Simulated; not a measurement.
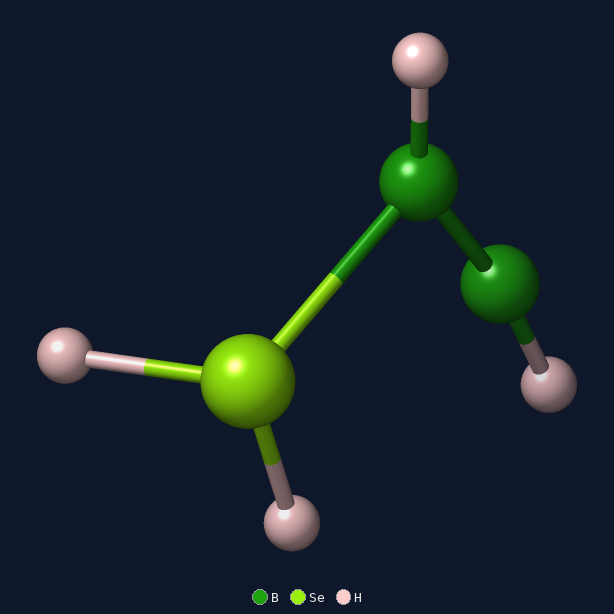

The computed structure is the end point of a PBE0-D4/def2-TZVP optimisation. No frequency run is at hand to confirm it as a minimum. Level of theory: RKS PBE0-D4/def2-TZVPP.

Predict the main results.

The species is B₂H₄Se.
- HOMO energy (Kohn–Sham orbital): −5.18 eV
- LUMO energy (Kohn–Sham orbital): −1.38 eV
- HOMO–LUMO gap: 3.80 eV
- dispersion correction: −10.9 kJ/mol

Run time: the PBE0-D4/def2-TZVPP run behind this (7 atoms in its input) took 2.3 s of wall time on 2 threads of Intel Xeon Platinum 8259CL. The host was shared, so the time is rough. The program was a development build.
